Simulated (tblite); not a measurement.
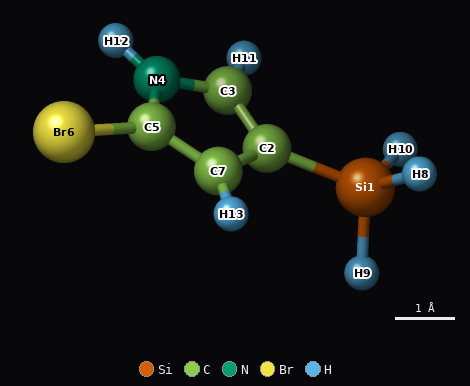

Fig. 1: The starting structure (ball-and-stick view, seen at a tilt; atoms are numbered from 1 in the order of the input). Bond lengths as drawn: Br–C 1.90 Å, C–C 1.38 to 1.42 Å, C–H 1.08 Å, C–N 1.35 to 1.37 Å, C–Si 1.85 Å, H–N 1.02 Å and H–Si 1.48 to 1.49 Å.

Geometry relaxation, with input and output: C4H6BrNSi

- system: C4H6BrNSi
- method: GFN2-xTB geometry optimisation, gas phase (tblite 0.8.0)

## The input
```
{"job": {"xc": "GFN2-xTB", "basis": "xTB", "kind": "relax"}, "charge": 0, "multiplicity": 1}
Si    -2.195400     0.212100     0.044800
C     -0.360900    -0.002000     0.004200
C      0.337200    -1.189200     0.220400
N      1.667300    -0.897200     0.099000
C      1.826600     0.423500    -0.152000
Br     3.493300     1.292400    -0.399900
C      0.590600     1.022100    -0.229100
H     -2.590100     1.198400     1.096400
H     -2.688700     0.715600    -1.262100
H     -2.889900    -1.075500     0.338200
H     -0.009600    -2.195800     0.426500
H      2.419200    -1.572800     0.208800
H      0.396100     2.068800    -0.413000
```

The first line tells a small driver script what to run in tblite; the rest is the geometry in Å.

Hardware: 1 CPU thread, shared host.

Command:
```bash
OMP_NUM_THREADS=1 python <driver script> task.json out
```

## Output
```
step      E/eV     max force
  0    -553.66469    1.173
  1    -553.70832    0.655
  2    -553.73006    0.382
  3    -553.74245    0.206
  4    -553.74492    0.183
  5    -553.74755    0.147
  6    -553.74934    0.138
  7    -553.75249    0.166
  8    -553.75506    0.116
  9    -553.75662    0.087
 10    -553.75721    0.053
 11    -553.75744    0.045
 12    -553.75755    0.030
 13    -553.75755    0.030
 14    -553.75759    0.020
 15    -553.75765    0.015
 16    -553.75768    0.019
 17    -553.75777    0.023
 18    -553.75782    0.024
 19    -553.75788    0.019
 20    -553.75794    0.023
 21    -553.75801    0.023
 22    -553.75809    0.028
 23    -553.75820    0.034
 24    -553.75830    0.031
 25    -553.75839    0.026
 26    -553.75844    0.018
 27    -553.75846    0.010
 28    -553.75848    0.008
 29    -553.75848    0.006
 30    -553.75849    0.004
```

## Trajectory as extended XYZ (Å, eV, eV/Å), 12 frames, from step=0 to step=30
```
13
Properties=species:S:1:pos:R:3:forces:R:3 step=0 energy=-553.66469
Si   -2.1954    0.2121    0.0448   -1.1550   0.1630   0.1230
C    -0.3609   -0.0020    0.0042    0.3800  -0.6740   0.2030
C     0.3372   -1.1892    0.2204    0.1310   0.9280  -0.3010
N     1.6673   -0.8972    0.0990    0.3200  -0.7640   0.2250
C     1.8266    0.4235   -0.1520   -0.4590   0.6570  -0.1900
Br    3.4933    1.2924   -0.3999   -0.0900  -0.3800   0.0880
C     0.5906    1.0221   -0.2291    0.2180  -0.3190   0.1010
H    -2.5901    1.1984    1.0964    0.1800  -0.2930  -0.3080
H    -2.6887    0.7156   -1.2621    0.1540  -0.1010   0.2550
H    -2.8899   -1.0755    0.3382    0.3190   0.3410  -0.0830
H    -0.0096   -2.1958    0.4265    0.1450   0.5060  -0.1010
H     2.4192   -1.5728    0.2088   -0.1730   0.2960  -0.0520
H     0.3961    2.0688   -0.4130    0.0300  -0.3600   0.0400
13
Properties=species:S:1:pos:R:3:forces:R:3 step=2 energy=-553.73006
Si   -2.2238    0.2160    0.0481   -0.0380   0.0020   0.0000
C    -0.3610   -0.0141    0.0093   -0.3510   0.1460   0.0410
C     0.3437   -1.1747    0.2139    0.0940  -0.0030  -0.0540
N     1.6729   -0.9040    0.1028    0.1360   0.2770  -0.0170
C     1.8191    0.4326   -0.1560    0.0600  -0.1360  -0.0240
Br    3.4905    1.2801   -0.3970   -0.0140  -0.2810   0.0630
C     0.5922    1.0161   -0.2265   -0.2560  -0.1690   0.0730
H    -2.5849    1.1903    1.0878    0.0500  -0.0450  -0.0480
H    -2.6843    0.7128   -1.2551    0.0400  -0.0120   0.0400
H    -2.8807   -1.0660    0.3359    0.1020   0.0480  -0.0110
H    -0.0045   -2.1766    0.4227    0.0880   0.3240  -0.0680
H     2.4195   -1.5687    0.2080    0.1210   0.0060  -0.0060
H     0.3968    2.0566   -0.4116   -0.0330  -0.1560   0.0100
13
Properties=species:S:1:pos:R:3:forces:R:3 step=5 energy=-553.74755
Si   -2.2308    0.2168    0.0475   -0.0400   0.0010   0.0110
C    -0.3758   -0.0129    0.0144    0.1170  -0.0330   0.0060
C     0.3500   -1.1639    0.2078   -0.0190  -0.0300   0.0250
N     1.6796   -0.8951    0.1041   -0.0540  -0.0040  -0.0070
C     1.8144    0.4340   -0.1600   -0.0320   0.0280  -0.0010
Br    3.4916    1.2536   -0.3911    0.0650  -0.1290   0.0260
C     0.5788    1.0070   -0.2215    0.0330   0.0750  -0.0110
H    -2.5810    1.1883    1.0857    0.0070   0.0200   0.0180
H    -2.6813    0.7126   -1.2536   -0.0020   0.0180  -0.0400
H    -2.8723   -1.0651    0.3356    0.0230  -0.0520   0.0100
H     0.0025   -2.1544    0.4177   -0.0030  -0.0590   0.0050
H     2.4278   -1.5633    0.2065    0.0020   0.0980  -0.0240
H     0.3921    2.0427   -0.4108   -0.0960   0.0660  -0.0180
13
Properties=species:S:1:pos:R:3:forces:R:3 step=8 energy=-553.75506
Si   -2.2305    0.2158    0.0466   -0.1120   0.0110   0.0300
C    -0.3740   -0.0120    0.0182   -0.0820   0.0310  -0.0200
C     0.3496   -1.1624    0.2090   -0.0130  -0.0730   0.0350
N     1.6751   -0.8882    0.1029    0.0010   0.0200  -0.0180
C     1.8067    0.4404   -0.1628    0.0640   0.0000   0.0200
Br    3.5070    1.2095   -0.3819    0.0720  -0.0140   0.0000
C     0.5726    1.0145   -0.2200    0.0370   0.0330  -0.0250
H    -2.5783    1.1935    1.0904    0.0220  -0.0740  -0.0800
H    -2.6803    0.7164   -1.2612    0.0300  -0.0350   0.0840
H    -2.8636   -1.0775    0.3380    0.0600   0.0750  -0.0220
H     0.0058   -2.1541    0.4160   -0.0240  -0.0700   0.0140
H     2.4360   -1.5414    0.2007   -0.0080   0.0250  -0.0100
H     0.3695    2.0459   -0.4138   -0.0480   0.0720  -0.0080
13
Properties=species:S:1:pos:R:3:forces:R:3 step=10 energy=-553.75721
Si   -2.2350    0.2159    0.0475    0.0340  -0.0060  -0.0040
C    -0.3756   -0.0109    0.0185   -0.0290   0.0190  -0.0160
C     0.3480   -1.1636    0.2109   -0.0220   0.0200   0.0000
N     1.6731   -0.8854    0.1017   -0.0170   0.0040  -0.0020
C     1.8066    0.4431   -0.1627   -0.0050   0.0140   0.0110
Br    3.5162    1.1939   -0.3788    0.0460   0.0090  -0.0040
C     0.5719    1.0185   -0.2207   -0.0160  -0.0110  -0.0110
H    -2.5766    1.1920    1.0883   -0.0090  -0.0240  -0.0240
H    -2.6786    0.7159   -1.2597    0.0060  -0.0220   0.0480
H    -2.8579   -1.0783    0.3378    0.0190   0.0260  -0.0090
H     0.0057   -2.1581    0.4163   -0.0050  -0.0020   0.0040
H     2.4383   -1.5328    0.1982   -0.0040  -0.0150  -0.0010
H     0.3595    2.0504   -0.4151    0.0020  -0.0110   0.0080
13
Properties=species:S:1:pos:R:3:forces:R:3 step=13 energy=-553.75755
Si   -2.2343    0.2157    0.0477    0.0300  -0.0050   0.0010
C    -0.3766   -0.0102    0.0176    0.0170   0.0010  -0.0090
C     0.3467   -1.1631    0.2111    0.0020   0.0100  -0.0060
N     1.6722   -0.8852    0.1015   -0.0100   0.0010   0.0040
C     1.8068    0.4437   -0.1621   -0.0080   0.0060   0.0030
Br    3.5190    1.1939   -0.3789    0.0060  -0.0060   0.0010
C     0.5714    1.0185   -0.2215    0.0040  -0.0050  -0.0060
H    -2.5770    1.1903    1.0867   -0.0150   0.0000   0.0030
H    -2.6782    0.7147   -1.2570   -0.0080  -0.0060   0.0040
H    -2.8565   -1.0768    0.3373    0.0050  -0.0080   0.0000
H     0.0053   -2.1585    0.4166   -0.0030   0.0210   0.0000
H     2.4378   -1.5330    0.1980   -0.0210  -0.0030  -0.0010
H     0.3590    2.0505   -0.4148    0.0010  -0.0050   0.0050
13
Properties=species:S:1:pos:R:3:forces:R:3 step=16 energy=-553.75768
Si   -2.2321    0.2153    0.0480   -0.0190   0.0010   0.0040
C    -0.3756   -0.0098    0.0167   -0.0080   0.0090  -0.0050
C     0.3468   -1.1624    0.2106   -0.0030   0.0010  -0.0020
N     1.6717   -0.8848    0.1018    0.0070   0.0040   0.0010
C     1.8068    0.4441   -0.1618    0.0150   0.0000   0.0000
Br    3.5196    1.1931   -0.3788    0.0060  -0.0060   0.0020
C     0.5719    1.0185   -0.2222    0.0050   0.0120  -0.0040
H    -2.5785    1.1901    1.0868   -0.0060  -0.0100  -0.0050
H    -2.6790    0.7139   -1.2563   -0.0030  -0.0080   0.0090
H    -2.8557   -1.0774    0.3372    0.0130   0.0000  -0.0010
H     0.0048   -2.1568    0.4167   -0.0080  -0.0020   0.0030
H     2.4359   -1.5336    0.1979    0.0000  -0.0110   0.0000
H     0.3591    2.0502   -0.4143    0.0000   0.0090  -0.0010
13
Properties=species:S:1:pos:R:3:forces:R:3 step=19 energy=-553.75788
Si   -2.2318    0.2146    0.0491   -0.0030   0.0000  -0.0060
C    -0.3748   -0.0070    0.0138   -0.0030   0.0070   0.0070
C     0.3463   -1.1602    0.2092   -0.0080  -0.0020   0.0050
N     1.6716   -0.8838    0.1026   -0.0060  -0.0090  -0.0020
C     1.8090    0.4449   -0.1613   -0.0070  -0.0090  -0.0030
Br    3.5226    1.1905   -0.3782    0.0130   0.0000   0.0020
C     0.5742    1.0203   -0.2241   -0.0030   0.0080   0.0050
H    -2.5829    1.1876    1.0864   -0.0040   0.0030   0.0120
H    -2.6814    0.7110   -1.2536   -0.0100   0.0030  -0.0150
H    -2.8513   -1.0792    0.3370    0.0070  -0.0170   0.0060
H     0.0021   -2.1537    0.4175    0.0000   0.0060  -0.0030
H     2.4324   -1.5368    0.1977    0.0110   0.0040   0.0000
H     0.3595    2.0521   -0.4139    0.0150   0.0070  -0.0070
13
Properties=species:S:1:pos:R:3:forces:R:3 step=21 energy=-553.75801
Si   -2.2327    0.2143    0.0494    0.0120  -0.0020  -0.0050
C    -0.3747   -0.0043    0.0127    0.0060   0.0020   0.0120
C     0.3452   -1.1585    0.2086    0.0010   0.0090   0.0040
N     1.6713   -0.8841    0.1029   -0.0100   0.0000  -0.0060
C     1.8100    0.4447   -0.1613   -0.0120   0.0020  -0.0050
Br    3.5258    1.1885   -0.3775   -0.0090  -0.0090   0.0040
C     0.5756    1.0224   -0.2248    0.0070  -0.0200   0.0100
H    -2.5863    1.1860    1.0871   -0.0030   0.0020   0.0110
H    -2.6839    0.7092   -1.2531   -0.0110   0.0040  -0.0170
H    -2.8473   -1.0820    0.3374    0.0060  -0.0140   0.0060
H     0.0000   -2.1514    0.4178   -0.0030   0.0060  -0.0050
H     2.4313   -1.5388    0.1976   -0.0060   0.0210  -0.0020
H     0.3613    2.0545   -0.4144    0.0220  -0.0020  -0.0060
13
Properties=species:S:1:pos:R:3:forces:R:3 step=24 energy=-553.75830
Si   -2.2337    0.2134    0.0491   -0.0040   0.0020   0.0000
C    -0.3744    0.0019    0.0123   -0.0020  -0.0010   0.0100
C     0.3425   -1.1542    0.2083    0.0030   0.0030   0.0040
N     1.6692   -0.8842    0.1023   -0.0010   0.0170  -0.0070
C     1.8116    0.4442   -0.1622    0.0080   0.0070  -0.0020
Br    3.5313    1.1827   -0.3754   -0.0270  -0.0140   0.0040
C     0.5790    1.0257   -0.2252    0.0000  -0.0030   0.0010
H    -2.5940    1.1821    1.0899    0.0060  -0.0180  -0.0160
H    -2.6912    0.7056   -1.2543    0.0020  -0.0080   0.0160
H    -2.8371   -1.0899    0.3391    0.0140   0.0190  -0.0040
H    -0.0053   -2.1458    0.4177   -0.0080  -0.0050  -0.0030
H     2.4284   -1.5398    0.1970   -0.0080   0.0140   0.0000
H     0.3694    2.0588   -0.4164    0.0180  -0.0120  -0.0010
13
Properties=species:S:1:pos:R:3:forces:R:3 step=27 energy=-553.75846
Si   -2.2339    0.2130    0.0489    0.0070   0.0000  -0.0010
C    -0.3743    0.0053    0.0130   -0.0020   0.0020   0.0010
C     0.3412   -1.1517    0.2085   -0.0060  -0.0050   0.0030
N     1.6678   -0.8832    0.1014    0.0000  -0.0090   0.0020
C     1.8124    0.4445   -0.1628   -0.0090  -0.0030   0.0010
Br    3.5322    1.1783   -0.3740    0.0040   0.0040  -0.0030
C     0.5808    1.0271   -0.2253   -0.0070   0.0070  -0.0010
H    -2.5977    1.1783    1.0901    0.0030  -0.0040  -0.0040
H    -2.6951    0.7029   -1.2535    0.0020  -0.0040   0.0070
H    -2.8303   -1.0926    0.3396    0.0050   0.0060  -0.0030
H    -0.0088   -2.1428    0.4172   -0.0010   0.0000  -0.0030
H     2.4260   -1.5391    0.1967    0.0050  -0.0020   0.0020
H     0.3754    2.0603   -0.4176    0.0000   0.0100  -0.0020
13
Properties=species:S:1:pos:R:3:forces:R:3 step=30 energy=-553.75849
Si   -2.2335    0.2130    0.0488    0.0020   0.0000   0.0010
C    -0.3743    0.0059    0.0131    0.0020   0.0000   0.0000
C     0.3407   -1.1514    0.2087    0.0010   0.0000   0.0000
N     1.6674   -0.8835    0.1015   -0.0020   0.0010   0.0010
C     1.8121    0.4443   -0.1627    0.0000   0.0000   0.0010
Br    3.5325    1.1779   -0.3740   -0.0030   0.0000  -0.0020
C     0.5807    1.0278   -0.2253    0.0030  -0.0010   0.0010
H    -2.5981    1.1775    1.0899    0.0010   0.0020   0.0020
H    -2.6956    0.7022   -1.2528    0.0000   0.0000  -0.0020
H    -2.8288   -1.0926    0.3394    0.0010  -0.0030  -0.0010
H    -0.0096   -2.1425    0.4169   -0.0030  -0.0010  -0.0010
H     2.4260   -1.5392    0.1968    0.0000   0.0000   0.0010
H     0.3763    2.0613   -0.4179   -0.0010   0.0010   0.0000
```

## Results in brief

```tsv
quantity	value
outcome	converged
total energy	−553.7585 eV
peak memory	0.2 GiB
```

Cost: the GFN2-xTB geometry optimisation behind this (13 atoms in its input) needed 0.15 s on one thread of Intel Xeon 6975P-C. The machine was shared, so the time is rough.
